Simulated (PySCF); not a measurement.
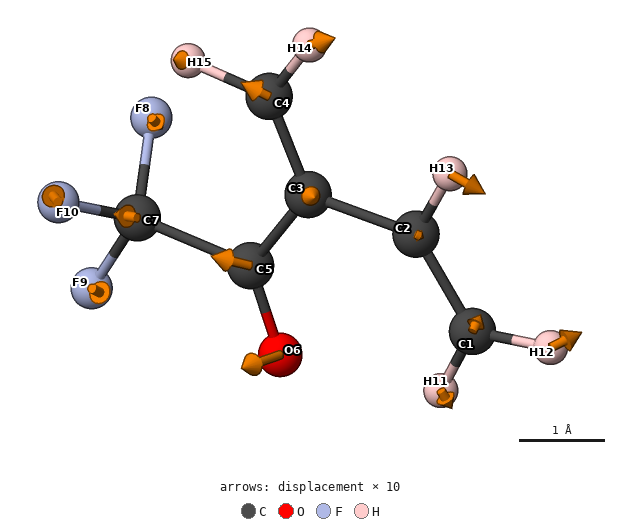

A relaxation of C$_{6}$H$_{5}$F$_{3}$O. The starting structure is drawn; orange arrows show the displacements, 10 times their true length. The two geometries are superimposed by the best rigid fit.

The picture is a ball-and-stick view, seen at a tilt.

The start comes from GFN2-xTB. Its atoms were then displaced at random by about 0.01 Å.

The calculation used PySCF 2.14.0, density-fitted response routines, PBE0-D3(BJ)/def2-SVP geometry optimisation, gas phase. 

Which element moves most?

Oxygen: up to 0.079 Å, against 0.056 Å for carbon.

Describe the change and its energy.

Over 8 geometry steps the energy falls by 0.193 eV. The largest move after the best rigid fit is that of O6, 0.079 Å. By element the largest moves are O 0.079 Å, C 0.056 Å, H 0.050 Å, F 0.050 Å. Some distances before and after: C3–C4 1.320 → 1.350 Å, C1–H11 1.059 → 1.089 Å, C1–H12 1.069 → 1.093 Å, C4–H15 1.111 → 1.089 Å. Among the angles between lasting bonds that change: C3–C4–H14 124.4° → 119.9°, C4–C3–C5 123.9° → 120.3°, C3–C5–C7 115.3° → 118.6°.

Cost: the PBE0-D3(BJ)/def2-SVP geometry optimisation behind this (15 atoms in its input) took 1.7 min of wall time on one thread of Arm Neoverse V2, with a peak memory of 0.66 GiB. The host was shared, so the time is rough.
